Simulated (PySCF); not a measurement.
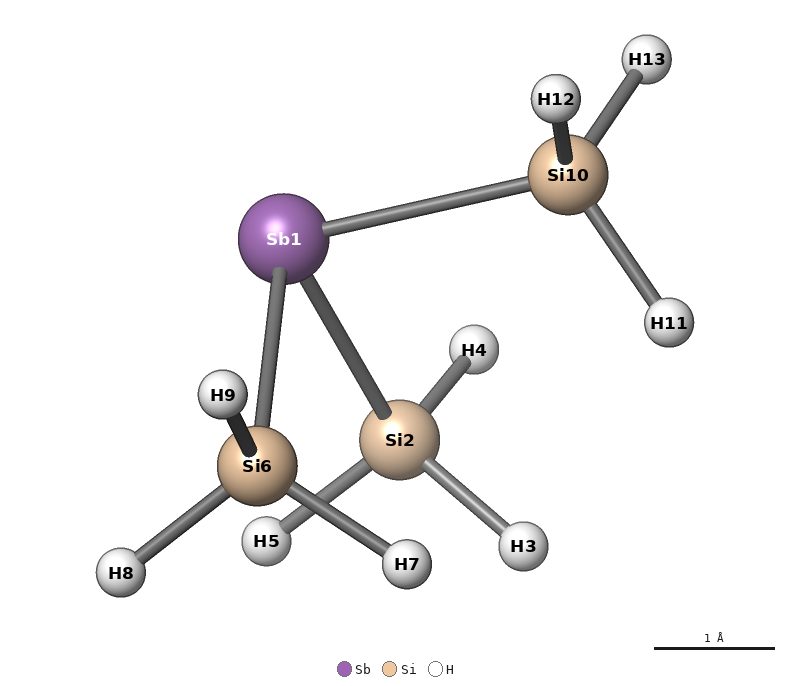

The atoms are numbered. The computed structure is the end point of a PBE0-D3(BJ)/def2-SVP optimisation. No frequency run is at hand to confirm it as a minimum.

What are the angles Si2–Sb1–Si6, Si2–Sb1–Si10, Si6–Sb1–Si10, Sb1–Si2–H3, Sb1–Si2–H4, Sb1–Si2–H5, Sb1–Si6–H7, Sb1–Si6–H8, Sb1–Si6–H9, Sb1–Si10–H11, Sb1–Si10–H12, Sb1–Si10–H13?

```tsv
angle	degrees
Si2–Sb1–Si6	90.1
Si2–Sb1–Si10	90.6
Si6–Sb1–Si10	90.3
Sb1–Si2–H3	111.8
Sb1–Si2–H4	109.2
Sb1–Si2–H5	109.0
Sb1–Si6–H7	111.8
Sb1–Si6–H8	109.0
Sb1–Si6–H9	109.2
Sb1–Si10–H11	111.7
Sb1–Si10–H12	109.1
Sb1–Si10–H13	109.2
```

The PBE0-D3(BJ)/def2-SVP geometry optimisation behind this (13 atoms in its input) took 62 s on one thread of Arm Neoverse V1, with a peak memory of 0.51 GiB. The host was shared with other jobs, which can slow a run.
